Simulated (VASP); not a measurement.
# InSb2As3: geometry relaxation (part 1 of 3)

The run: geometry relaxation of InSb2As3 (I4/mmm, 6 atoms in the cell). Method and program: Kohn-Sham DFT of a periodic cell, PBE, VASP PAW PBE potentials, recommended, no spin polarisation (VASP 6.6.1).

The structure was built on a prototype by a generator; it need not be a known phase.

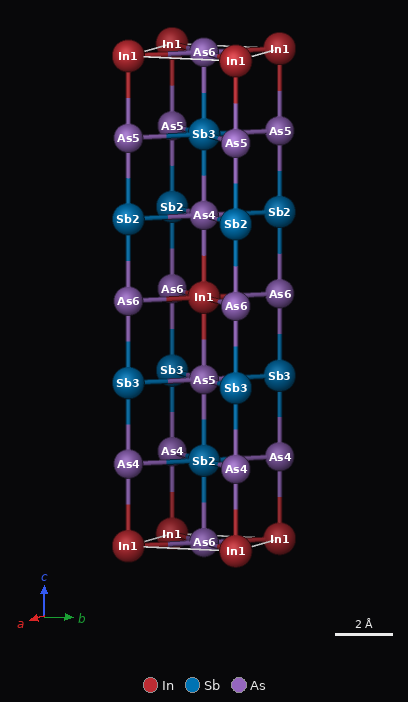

Figure 1. The structure as given in the input (ball-and-stick view of the cell 2 times as large as that of the calculation, set on its symmetry axes, seen slightly off an axis; atoms are numbered from 1 in the order of the input). Near neighbours in the crystal (not all of them lie inside the picture): In has 6 As at 2.91 to 2.93 Å; Sb has 6 As at 2.89 to 2.92 Å; As has 1 In at 2.93 Å and 5 Sb at 2.89 to 2.91 Å; As has 4 In at 2.91 Å and 2 Sb at 2.92 Å.

### INCAR
```
SYSTEM = InSb2As3
PREC     = Accurate       ! precision mode
ENCUT    = 520            ! plane-wave cutoff, eV
EDIFF    = 1E-7           ! SCF threshold, eV
ISMEAR   = 0              ! smearing method
SIGMA    = 0.1            ! smearing width, eV
LREAL    = .False.        ! projectors in reciprocal space
LASPH    = .True.         ! aspherical terms in the spheres
NELM     = 120            ! most SCF steps
ALGO     = Normal         ! electronic algorithm
ISIF     = 3              ! what is computed and relaxed
LWAVE    = .False.        ! write WAVECAR
LCHARG   = .False.        ! write CHGCAR
GGA      = PE             ! functional
IBRION   = 2              ! ionic algorithm
NSW      = 60             ! ionic steps
EDIFFG   = -0.005         ! ionic threshold
POTIM    = 0.3            ! step
KPAR     = 8
```

### KPOINTS
```
Automatic mesh
0
Gamma
  10 10 10
  0 0 0
```

### POSCAR
```
InSb2As3                                
1.0
   -2.0545350797      2.0545350797      8.7399435699
    2.0545350797     -2.0545350797      8.7399435699
    2.0545350797      2.0545350797     -8.7399435699
  In              Sb              As            
     1     2     3
Direct
     0.0000000000000000    0.0000000000000000    0.0000000000000000
     0.6670592038345352    0.6670592038345352    0.0000000000000000
     0.3329407961654648    0.3329407961654648    0.0000000000000000
     0.1676197488793994    0.1676197488793994    0.0000000000000000
     0.8323802511206005    0.8323802511206005    0.0000000000000000
     0.5000000000000000    0.5000000000000000    0.0000000000000000
```

Run as:
```bash
cat potpaw_PBE.64/In_d/POTCAR potpaw_PBE.64/Sb/POTCAR potpaw_PBE.64/As/POTCAR > POTCAR
mpirun -np 8 vasp_std > vasp.out
```

### OSZICAR
```
N       E                     dE             d eps       ncg     rms          rms(c)
DAV:   1     0.277482060203E+03    0.27748E+03   -0.15241E+04  4692   0.152E+03
DAV:   2     0.457031357422E+01   -0.27291E+03   -0.26785E+03  5175   0.341E+02
DAV:   3    -0.240173011620E+02   -0.28588E+02   -0.27898E+02  5961   0.109E+02
DAV:   4    -0.251384410745E+02   -0.11211E+01   -0.11154E+01  5958   0.233E+01
DAV:   5    -0.251808673220E+02   -0.42426E-01   -0.42393E-01  7156   0.453E+00    0.533E+00
DAV:   6    -0.248000288944E+02    0.38084E+00   -0.13164E+00  6861   0.774E+00    0.310E+00
DAV:   7    -0.248113533878E+02   -0.11324E-01   -0.31015E-01  5892   0.292E+00    0.103E+00
DAV:   8    -0.248107645252E+02    0.58886E-03   -0.24426E-02  5846   0.949E-01    0.351E-01
DAV:   9    -0.248113728410E+02   -0.60832E-03   -0.38271E-03  5816   0.383E-01    0.898E-02
DAV:  10    -0.248114569398E+02   -0.84099E-04   -0.24520E-04  5896   0.101E-01    0.475E-02
DAV:  11    -0.248115006699E+02   -0.43730E-04   -0.60371E-05  6006   0.485E-02    0.130E-02
DAV:  12    -0.248115042392E+02   -0.35693E-05   -0.90622E-06  5651   0.182E-02    0.755E-03
DAV:  13    -0.248115040534E+02    0.18577E-06   -0.20365E-06  5817   0.776E-03    0.268E-03
DAV:  14    -0.248115041794E+02   -0.12596E-06   -0.22818E-07  4199   0.278E-03    0.658E-04
DAV:  15    -0.248115040236E+02    0.15577E-06   -0.50968E-08  3543   0.182E-03    0.364E-04
DAV:  16    -0.248115040771E+02   -0.53430E-07   -0.98271E-09  3466   0.979E-04
   1 F= -.24811504E+02 E0= -.24806331E+02  d E =-.248115E+02
       N       E                     dE             d eps       ncg     rms          rms(c)
DAV:   1    -0.248115308286E+02   -0.26805E-04   -0.56937E-04  6247   0.295E-01    0.265E-02
DAV:   2    -0.248115156326E+02    0.15196E-04   -0.37657E-05  6653   0.940E-02    0.101E-02
DAV:   3    -0.248115132351E+02    0.23974E-05   -0.95010E-06  6960   0.406E-02    0.491E-03
DAV:   4    -0.248115134439E+02   -0.20879E-06   -0.31082E-07  5066   0.489E-03    0.328E-03
DAV:   5    -0.248115138773E+02   -0.43338E-06   -0.13488E-07  3081   0.273E-03    0.521E-04
DAV:   6    -0.248115139781E+02   -0.10078E-06   -0.33526E-08  2997   0.181E-03    0.256E-04
DAV:   7    -0.248115139715E+02    0.66025E-08   -0.67450E-09  2864   0.988E-04
   2 F= -.24811514E+02 E0= -.24806341E+02  d E =-.989445E-05
       N       E                     dE             d eps       ncg     rms          rms(c)
DAV:   1    -0.248115174597E+02   -0.34816E-05   -0.67503E-05  6310   0.102E-01    0.914E-03
DAV:   2    -0.248115155820E+02    0.18778E-05   -0.44665E-06  6617   0.324E-02    0.348E-03
DAV:   3    -0.248115154455E+02    0.13650E-06   -0.10415E-06  4260   0.140E-02    0.846E-04
DAV:   4    -0.248115156618E+02   -0.21629E-06   -0.17444E-07  3683   0.305E-03    0.969E-04
DAV:   5    -0.248115156770E+02   -0.15262E-07   -0.13095E-08  2738   0.946E-04
   3 F= -.24811516E+02 E0= -.24806342E+02  d E =-.116000E-04
       N       E                     dE             d eps       ncg     rms          rms(c)
DAV:   1    -0.248115247475E+02   -0.90857E-05   -0.27025E-04  6233   0.204E-01    0.184E-02
DAV:   2    -0.248115173060E+02    0.74415E-05   -0.18158E-05  6631   0.655E-02    0.700E-03
DAV:   3    -0.248115162999E+02    0.10060E-05   -0.45716E-06  6873   0.282E-02    0.353E-03
DAV:   4    -0.248115164568E+02   -0.15690E-06   -0.13498E-07  3083   0.339E-03    0.236E-03
DAV:   5    -0.248115167822E+02   -0.32538E-06   -0.10370E-07  2752   0.390E-03    0.459E-04
DAV:   6    -0.248115168435E+02   -0.61290E-07   -0.33791E-08  2703   0.270E-03
   4 F= -.24811517E+02 E0= -.24806343E+02  d E =-.127664E-04
       N       E                     dE             d eps       ncg     rms          rms(c)
DAV:   1    -0.248115179707E+02   -0.11885E-05   -0.26229E-05  6254   0.637E-02    0.567E-03
DAV:   2    -0.248115173444E+02    0.62621E-06   -0.17109E-06  5775   0.199E-02    0.222E-03
DAV:   3    -0.248115170321E+02    0.31231E-06   -0.40377E-07  3519   0.880E-03    0.499E-04
DAV:   4    -0.248115168916E+02    0.14051E-06   -0.64301E-08  2612   0.223E-03    0.324E-04
DAV:   5    -0.248115168587E+02    0.32976E-07   -0.17246E-08  2584   0.148E-03
   5 F= -.24811517E+02 E0= -.24806343E+02  d E =-.127816E-04
       N       E                     dE             d eps       ncg     rms          rms(c)
DAV:   1    -0.248115227523E+02   -0.58607E-05   -0.96540E-05  4979   0.710E-02    0.403E-03
DAV:   2    -0.248115229002E+02   -0.14795E-06   -0.49278E-06  6049   0.175E-02    0.161E-03
DAV:   3    -0.248115227623E+02    0.13796E-06   -0.18787E-07  3561   0.491E-03    0.656E-04
DAV:   4    -0.248115226618E+02    0.10043E-06   -0.53323E-08  2871   0.198E-03    0.324E-04
DAV:   5    -0.248115226178E+02    0.44057E-07   -0.12299E-08  2696   0.124E-03
   6 F= -.24811523E+02 E0= -.24806348E+02  d E =-.575913E-05
```

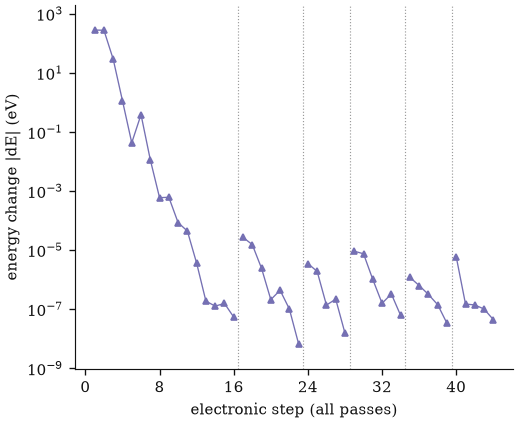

Figure 2. Convergence of the self-consistent field: energy change |dE| against the electronic step. Each stretch between dotted lines is the SCF of one geometry step of a relaxation. The 6 ionic steps take 5 to 16 electronic steps each. The density is held fixed in the first few steps, and dE rises again when its update begins.

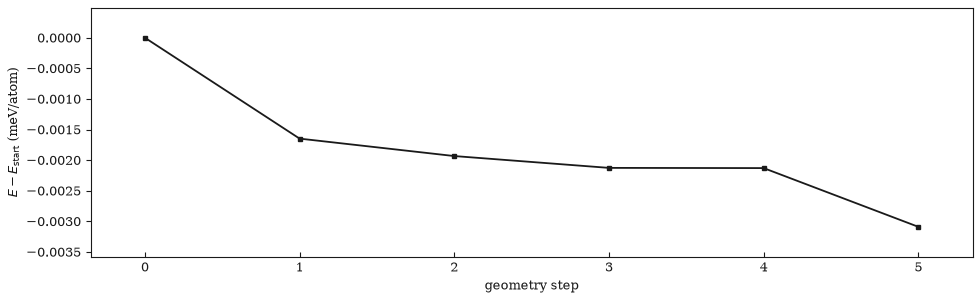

Figure 3. Progress of the relaxation, step by step (steps are counted from 0). After 5 geometry steps the energy has fallen by next to nothing (0.0 meV per atom). Largest force component: 0.0073 eV/Å at the start, 0.0048 eV/Å at the end. The atoms keep their places relative to the cell (all moves are under 0.005 Å). 

### Parts of OUTCAR
```
SYSTEM = InSb2As3
   PREC = Accurate
   ENCUT = 520
   EDIFF = 1E-7
   ISMEAR = 0
   LREAL = .False.
   LASPH = .True.
   NELM = 120
   ISIF = 3
   GGA = PE
   IBRION = 2
   NSW = 60
   EDIFFG = -0.005
   POTIM = 0.3

 ion  position               nearest neighbor table
   1  0.000  0.000  0.000-   6 2.91   6 2.91   6 2.91   6 2.91   5 2.93   4 2.93
   2  0.667  0.667  0.000-   5 2.89   4 2.91   4 2.91   4 2.91   4 2.91   6 2.92
   3  0.333  0.333  0.000-   4 2.89   5 2.91   5 2.91   5 2.91   5 2.91   6 2.92
   4  0.168  0.168  0.000-   3 2.89   2 2.91   2 2.91   2 2.91   2 2.91   1 2.93
   5  0.832  0.832  0.000-   2 2.89   3 2.91   3 2.91   3 2.91   3 2.91   1 2.93
   6  0.500  0.500  0.000-   1 2.91   1 2.91   1 2.91   1 2.91   3 2.92   2 2.92

  LATTYP: Found a body centered tetragonal cell.
 ALAT       =     4.1090701594
 C/A-ratio  =     4.2539763162

  Lattice vectors:

 A1 = (  -2.0545350797,   2.0545350797,   8.7399435699)
 A2 = (   2.0545350797,  -2.0545350797,   8.7399435699)
 A3 = (   2.0545350797,   2.0545350797,  -8.7399435699)

Analysis of symmetry for initial positions (statically):
=====================================================================
 Subroutine PRICEL returns:
 Original cell was already a primitive cell.

 Routine SETGRP: Setting up the symmetry group for a
 body centered tetragonal supercell.

 Subroutine GETGRP returns: Found 16 space group operations
 (whereof 16 operations were pure point group operations)
 out of a pool of 16 trial point group operations.

The static configuration has the point symmetry D_4h.

Analysis of symmetry for dynamics (positions and initial velocities):
=====================================================================
 Subroutine PRICEL returns:
 Original cell was already a primitive cell.

 Routine SETGRP: Setting up the symmetry group for a
 body centered tetragonal supercell.

 Subroutine GETGRP returns: Found 16 space group operations
 (whereof 16 operations were pure point group operations)
 out of a pool of 16 trial point group operations.

The dynamic configuration has the point symmetry D_4h.

 Subroutine INISYM returns: Found 16 space group operations
 (whereof 16 operations are pure point group operations),
 and found     1 'primitive' translations

----------------------------------------------------------------------------------------

                                     Primitive cell

  volume of cell :     147.5692

  direct lattice vectors                    reciprocal lattice vectors
    -2.054535080  2.054535080  8.739943570     0.000000000  0.243364061  0.057208607
     2.054535080 -2.054535080  8.739943570     0.243364061  0.000000000  0.057208607
     2.054535080  2.054535080 -8.739943570     0.243364061  0.243364061  0.000000000

  length of vectors
     9.210257455  9.210257455  9.210257455     0.249997782  0.249997782  0.344168755

  position of ions in fractional coordinates (direct lattice)
     0.000000000  0.000000000  0.000000000
     0.667059204  0.667059204  0.000000000
     0.332940796  0.332940796  0.000000000
     0.167619749  0.167619749  0.000000000
     0.832380251  0.832380251  0.000000000
     0.500000000  0.500000000  0.000000000

  ion indices of the primitive-cell ions
   primitive index   ion index
                 1           1
                 2           2
                 3           3
                 4           4
                 5           5
                 6           6

----------------------------------------------------------------------------------------

 KPOINTS: Automatic mesh

Automatic generation of k-mesh.
 Grid dimensions read from file:
 generate k-points for:   10   10   10

 Generating k-lattice:

  Cartesian coordinates                     Fractional coordinates (reciprocal lattice)
     0.000000000  0.024336406  0.005720861     0.100000000 -0.000000000  0.000000000
     0.024336406  0.000000000  0.005720861    -0.000000000  0.100000000  0.000000000
     0.024336406  0.024336406  0.000000000     0.000000000  0.000000000  0.100000000

  Length of vectors
     0.024999778  0.024999778  0.034416876

  Shift w.r.t. Gamma in fractional coordinates (k-lattice)
     0.000000000  0.000000000  0.000000000

 Subroutine IBZKPT returns following result:
 ===========================================

 Found    102 irreducible k-points:

 Following reciprocal coordinates:
            Coordinates               Weight
  0.000000  0.000000  0.000000      1.000000
  0.100000  0.000000 -0.000000      8.000000
  0.200000  0.000000 -0.000000      8.000000
  0.300000 -0.000000  0.000000      8.000000
  0.400000  0.000000 -0.000000      8.000000
  0.500000  0.000000  0.000000      4.000000
  0.100000  0.100000 -0.000000      8.000000
  0.200000  0.100000 -0.000000     16.000000
  0.300000  0.100000  0.000000     16.000000
  0.400000  0.100000  0.000000     16.000000
  0.500000  0.100000 -0.000000     16.000000
 -0.400000  0.100000 -0.000000     16.000000
 -0.300000  0.100000 -0.000000     16.000000
 -0.200000  0.100000  0.000000     16.000000
 -0.100000  0.100000  0.000000      4.000000
  0.200000  0.200000 -0.000000      8.000000
  0.300000  0.200000  0.000000     16.000000
  0.400000  0.200000 -0.000000     16.000000
  0.500000  0.200000 -0.000000     16.000000
 -0.400000  0.200000  0.000000     16.000000
 -0.300000  0.200000  0.000000     16.000000
 -0.200000  0.200000  0.000000      4.000000
  0.300000  0.300000  0.000000      8.000000
  0.400000  0.300000 -0.000000     16.000000
 [... further k-points ...]
```

Time and hardware: the PBE cell relaxation behind this (6 atoms in its input) took 11 min of wall time on 8 MPI ranks of Intel Xeon Platinum 8488C (Sapphire Rapids). The host was shared with other jobs, which can slow a run.
